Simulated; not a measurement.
## Nudged elastic band, with input and output: CH$_{7}$BrGe (part 2 of 2)

The same run, continued: CH$_{7}$BrGe; RKS BLYP-D4/def2-SVP. It belongs to a series of runs on one base structure; here: band between the two ends.

Geometry of the input (Å):
```
Ge -0.3498  -0.9743  -0.6553
Br 1.9905  -1.3346  -0.6169
H  -0.8647  -1.5952  -1.9832
H  -0.9341  -1.7327  0.5677
C  -0.6618  0.9712  -0.5617
H  1.6353  0.1410  2.1365
H  1.3502  0.5099  2.7463
H  -1.7489  1.1763  -0.6320
H  -0.2758  1.3649  0.3968
H  -0.1409  1.4737  -1.3983
```

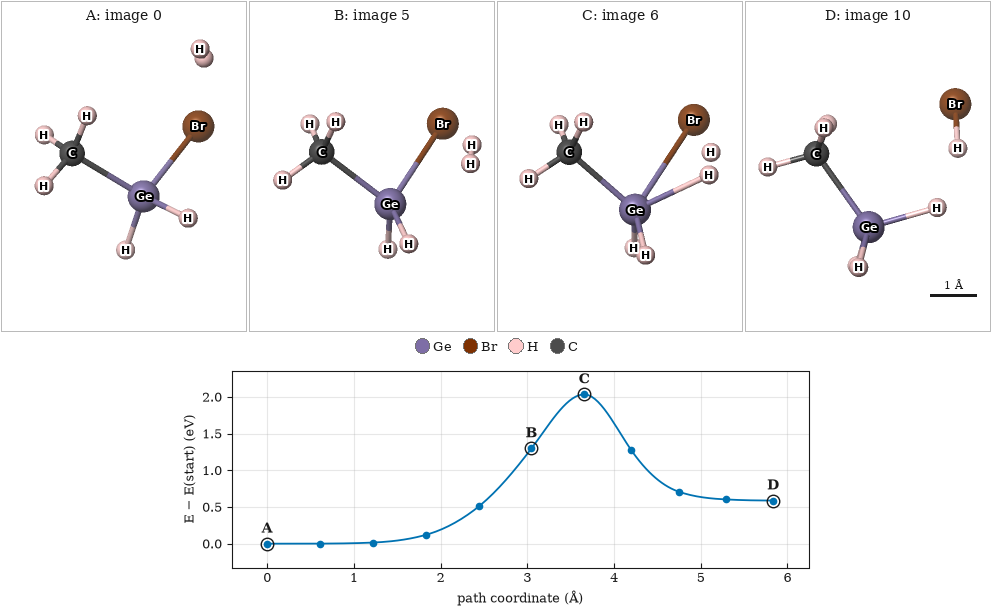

**Figure 1.** Images of the last band (counted from 0; ball-and-stick, seen at a tilt) above the energy along the path; the line is a cubic interpolation that uses the forces. The highest image is number 6, 2.034 eV above the start and 1.446 eV above the end (the climbing image); the end lies 0.588 eV above the start. The path is 5.83 Å long. The band converged in 38 iterations.

```
Total energy: -127699.02241199 eV, -4692.8525161345 hartree
Atom 0 at    -0.317502    -0.749771    -0.025697 Å, force     0.002785     0.008992    -0.003862 eV/Å
Atom 1 at     2.554428    -0.373339    -0.410766 Å, force     0.005351     0.007303    -0.004072 eV/Å
Atom 2 at    -0.128125    -1.815703    -1.131783 Å, force     0.008104    -0.001005     0.009143 eV/Å
Atom 3 at    -1.408326    -1.295606     0.960478 Å, force    -0.008450     0.002240     0.000346 eV/Å
Atom 4 at    -0.651963     1.129929    -0.484316 Å, force    -0.016023    -0.028919    -0.016679 eV/Å
Atom 5 at     1.425805    -0.593473     1.118989 Å, force    -0.003226     0.000860     0.004062 eV/Å
Atom 6 at     0.689296    -0.724263     1.656715 Å, force    -0.004513    -0.011850    -0.003100 eV/Å
Atom 7 at    -1.701888     1.218777    -0.831854 Å, force    -0.003733     0.007605     0.014841 eV/Å
Atom 8 at    -0.515112     1.754295     0.418155 Å, force     0.015892     0.007825    -0.006373 eV/Å
Atom 9 at     0.053385     1.449353    -1.270019 Å, force     0.003813     0.006949     0.005693 eV/Å
Dipole moment:    -0.875931     0.094189     0.101084 e Å
this run last wrote the band of iteration 38 to [file]; this run last wrote the band within `neb.f_tol` of iteration 15 to [file]
```

## The last band as extended XYZ (Å, eV, eV/Å)
```
10
Properties=species:S:1:pos:R:3:forces:R:3 image=0 energy=-127701.05599
Ge   -0.3498   -0.9743   -0.6553    0.0037   0.0007   0.0004
Br    1.9905   -1.3346   -0.6169   -0.0019   0.0002   0.0010
H    -0.8647   -1.5952   -1.9832    0.0004   0.0000  -0.0010
H    -0.9341   -1.7327    0.5677   -0.0012  -0.0003   0.0003
C    -0.6618    0.9712   -0.5617    0.0015   0.0004  -0.0018
H     1.6353    0.1410    2.1365   -0.0015   0.0015   0.0030
H     1.3502    0.5099    2.7463    0.0011  -0.0018  -0.0027
H    -1.7489    1.1763   -0.6320   -0.0024   0.0003   0.0022
H    -0.2758    1.3649    0.3968    0.0023  -0.0005  -0.0006
H    -0.1409    1.4737   -1.3983   -0.0019  -0.0005  -0.0007
10
Properties=species:S:1:pos:R:3:forces:R:3 image=1 energy=-127701.05514
Ge   -0.2931   -0.9154   -0.5931   -0.0005  -0.0007  -0.0012
Br    2.0563   -1.1936   -0.6938   -0.0003  -0.0014   0.0002
H    -0.8729   -1.6609   -1.8269   -0.0002   0.0008  -0.0023
H    -0.7628   -1.5870    0.7257   -0.0012  -0.0019  -0.0021
C    -0.6716    1.0201   -0.6358    0.0007  -0.0005   0.0008
H     1.5778   -0.0488    2.1745   -0.0005   0.0020   0.0008
H     1.1994    0.2292    2.7816    0.0007   0.0033   0.0011
H    -1.7680    1.1840   -0.6336    0.0003   0.0001   0.0024
H    -0.2271    1.5070    0.2522    0.0018  -0.0013   0.0002
H    -0.2380    1.4657   -1.5509   -0.0009  -0.0003   0.0002
10
Properties=species:S:1:pos:R:3:forces:R:3 image=2 energy=-127701.04055
Ge   -0.2534   -0.8454   -0.5102   -0.0015  -0.0005  -0.0099
Br    2.1006   -1.0310   -0.7039   -0.0034  -0.0152  -0.0026
H    -0.8444   -1.7179   -1.6508   -0.0091   0.0099  -0.0212
H    -0.6440   -1.4211    0.8773    0.0031  -0.0127  -0.0161
C    -0.7076    1.0667   -0.6930    0.0076   0.0002   0.0042
H     1.6013   -0.2339    2.1402    0.0020   0.0067   0.0222
H     1.1224   -0.1025    2.7251    0.0128   0.0200   0.0307
H    -1.8032    1.1831   -0.8147    0.0038  -0.0003   0.0069
H    -0.3783    1.6171    0.2084    0.0041  -0.0068  -0.0020
H    -0.1935    1.4851   -1.5786   -0.0193  -0.0012  -0.0123
10
Properties=species:S:1:pos:R:3:forces:R:3 image=3 energy=-127700.93546
Ge   -0.2219   -0.7961   -0.4143    0.0000  -0.0140  -0.0660
Br    2.1441   -0.8435   -0.6390   -0.0232  -0.0921  -0.0071
H    -0.7063   -1.7804   -1.5073   -0.1021   0.0582  -0.1125
H    -0.6753   -1.3098    0.9808    0.1161  -0.0522  -0.0495
C    -0.7063    1.0994   -0.6673   -0.0084   0.0050  -0.0178
H     1.5531   -0.3684    1.9395    0.0332   0.0369   0.1513
H     0.9715   -0.3806    2.4393    0.0444   0.0598   0.1633
H    -1.7868    1.2070   -0.8859   -0.0101  -0.0011  -0.0078
H    -0.4623    1.6607    0.2554   -0.0019  -0.0270  -0.0082
H    -0.1098    1.5117   -1.5014   -0.0480   0.0265  -0.0457
10
Properties=species:S:1:pos:R:3:forces:R:3 image=4 energy=-127700.54936
Ge   -0.2013   -0.7671   -0.3134    0.0390  -0.0302  -0.2454
Br    2.2019   -0.6428   -0.6036   -0.1939  -0.2001  -0.0196
H    -0.4780   -1.8421   -1.3828   -0.2660   0.0697  -0.3069
H    -0.8885   -1.2583    1.0076    0.4162  -0.0615  -0.0671
C    -0.6855    1.1191   -0.6041   -0.0347   0.0039  -0.0780
H     1.4668   -0.4786    1.6932    0.0788   0.0833   0.4512
H     0.8600   -0.5537    2.1562    0.0781   0.0886   0.4127
H    -1.7571    1.2254   -0.8595   -0.0298   0.0259  -0.0352
H    -0.4729    1.6913    0.3213   -0.0022  -0.0849  -0.0251
H    -0.0455    1.5069   -1.4150   -0.0854   0.1053  -0.0866
10
Properties=species:S:1:pos:R:3:forces:R:3 image=5 energy=-127699.75757
Ge   -0.2170   -0.7475   -0.1824    0.2839  -0.0060  -0.4756
Br    2.3391   -0.4827   -0.5666   -0.5303  -0.2137  -0.2706
H    -0.2760   -1.8494   -1.2515   -0.2825  -0.0320  -0.4224
H    -1.1595   -1.2585    0.9930    0.6177   0.0158  -0.0684
C    -0.6645    1.1315   -0.5305   -0.0333   0.0288  -0.1035
H     1.3986   -0.5664    1.4179   -0.1351   0.0406   0.8557
H     0.7851   -0.6637    1.8913    0.1668   0.0864   0.6249
H    -1.7277    1.2250   -0.8255   -0.0354   0.0256  -0.0259
H    -0.4869    1.7319    0.3844    0.0148  -0.0942  -0.0297
H     0.0088    1.4799   -1.3303   -0.0667   0.1487  -0.0845
10
Properties=species:S:1:pos:R:3:forces:R:3 image=6 energy=-127699.02206
Ge   -0.3175   -0.7498   -0.0257    0.0028   0.0090  -0.0039
Br    2.5544   -0.3733   -0.4108    0.0054   0.0073  -0.0041
H    -0.1281   -1.8157   -1.1318    0.0081  -0.0010   0.0091
H    -1.4083   -1.2956    0.9605   -0.0084   0.0022   0.0003
C    -0.6520    1.1299   -0.4843   -0.0160  -0.0289  -0.0167
H     1.4258   -0.5935    1.1190   -0.0032   0.0009   0.0041
H     0.6893   -0.7243    1.6567   -0.0045  -0.0118  -0.0031
H    -1.7019    1.2188   -0.8319   -0.0037   0.0076   0.0148
H    -0.5151    1.7543    0.4182    0.0159   0.0078  -0.0064
H     0.0534    1.4494   -1.2700    0.0038   0.0069   0.0057
10
Properties=species:S:1:pos:R:3:forces:R:3 image=7 energy=-127699.78548
Ge   -0.4116   -0.7698    0.1202   -0.3337  -0.0641   0.5253
Br    2.6957   -0.3237   -0.2359    0.4369   0.0942   0.4253
H    -0.0554   -1.7656   -1.0323    0.1240   0.1443   0.3817
H    -1.6102   -1.3290    0.9050   -0.6445  -0.0551  -0.0638
C    -0.6619    1.1079   -0.4657   -0.0389  -0.0607   0.0786
H     1.6626   -0.5478    0.9115    0.8472   0.1437  -0.7687
H     0.5503   -0.7688    1.4767   -0.3752  -0.1270  -0.6280
H    -1.6919    1.2181   -0.8590    0.0086   0.0188  -0.0077
H    -0.5455    1.7633    0.4180   -0.0273   0.0509  -0.0105
H     0.0679    1.4156   -1.2386    0.0028  -0.1450   0.0677
10
Properties=species:S:1:pos:R:3:forces:R:3 image=8 energy=-127700.34744
Ge   -0.5404   -0.7820    0.2070   -0.1106  -0.0155   0.0703
Br    2.9734   -0.2400   -0.1842    0.2323   0.0672   0.0190
H    -0.0594   -1.7543   -0.9051   -0.0162   0.0166   0.0951
H    -1.8488   -1.3103    0.8450   -0.1977   0.0134  -0.0480
C    -0.7006    1.0824   -0.4489   -0.0349  -0.0017   0.0289
H     1.9068   -0.5042    0.7831    0.2045   0.0254  -0.1189
H     0.4799   -0.8172    1.4059   -0.0498  -0.0521  -0.0669
H    -1.6944    1.2269   -0.9140   -0.0069   0.0148  -0.0273
H    -0.6028    1.7830    0.4026   -0.0275   0.0095  -0.0028
H     0.0864    1.3157   -1.1913    0.0068  -0.0775   0.0508
10
Properties=species:S:1:pos:R:3:forces:R:3 image=9 energy=-127700.45306
Ge   -0.6386   -0.7967    0.2503   -0.0124  -0.0047   0.0046
Br    3.2186   -0.0928   -0.1717    0.0297   0.0184  -0.0003
H    -0.2284   -1.7995   -0.8618   -0.0234  -0.0042   0.0039
H    -1.9903   -1.2374    0.8774   -0.0175   0.0090   0.0038
C    -0.7204    1.0560   -0.4440   -0.0028   0.0042   0.0018
H     2.1257   -0.4827    0.6974    0.0279   0.0018  -0.0127
H     0.4419   -0.8812    1.3807   -0.0031  -0.0103  -0.0039
H    -1.6249    1.1885   -1.0685    0.0061  -0.0052  -0.0199
H    -0.7605    1.7768    0.3953   -0.0130  -0.0038   0.0015
H     0.1770    1.2691   -1.0552    0.0084  -0.0052   0.0210
10
Properties=species:S:1:pos:R:3:forces:R:3 image=10 energy=-127700.46794
Ge   -0.7001   -0.8270    0.2670    0.0171  -0.0135  -0.0079
Br    3.2858    0.1316   -0.1399   -0.0136  -0.0049   0.0099
H    -0.4686   -1.8726   -0.8591   -0.0101   0.0066   0.0032
H    -2.0295   -1.1492    1.0065    0.0055   0.0067  -0.0059
C    -0.6909    1.0169   -0.4533   -0.0112   0.0178  -0.0024
H     2.2046   -0.4188    0.6515    0.0115   0.0047  -0.0098
H     0.4645   -0.9901    1.2999   -0.0021   0.0042   0.0072
H    -1.4695    1.1238   -1.2342    0.0187   0.0013   0.0167
H    -0.8955    1.7445    0.3569    0.0066  -0.0163  -0.0217
H     0.2993    1.2410   -0.8954   -0.0223  -0.0066   0.0108
```

## Results in brief

```tsv
quantity	value
outcome	converged
highest image above the start	2.034 eV
highest image above the end	1.446 eV
wall time	12 min (CPU time 23 min)
peak memory	0.17 GiB
```

Whether the highest image is a saddle point, and of what order, was not checked.

Hardware: 2 threads of Arm Neoverse V1. The host was shared, and the program was a development build.
